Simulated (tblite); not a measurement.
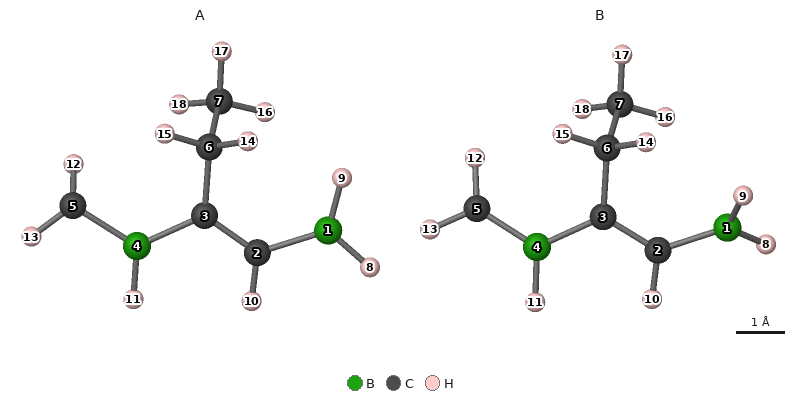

Two geometries of C5H11B2 (multiplicity 2), drawn at one scale. One is the start of a relaxation, the other its converged end. The picture is a ball-and-stick view, seen face on.

Theory: GFN2-xTB geometry optimisation, gas phase in tblite. 

Q: Which geometry has the lower energy?

A: Structure B is the relaxed one. After 101 geometry steps the energy has fallen by 18.0 kcal/mol. The largest moves after the best rigid fit, 0.72 Å, are those of H8 and H9. Largest moves by element: H 0.72 Å, C 0.29 Å, B 0.07 Å. Near-neighbour distances that change, for instance: B4–C5 1.595 → 1.493 Å, C5–H12 1.114 → 1.080 Å, B1–C2 1.567 → 1.535 Å, C6–H15 1.112 → 1.091 Å. Bond angles that change, for instance: B4–C5–H12 109.4° → 124.7°, B4–C5–H13 109.0° → 122.9°, C3–C2–H10 119.9° → 115.4°. Groups turn about B1–C2 by about 40°. Cost: 0.65 s on 1 thread of Arm Neoverse V1, on a shared host.
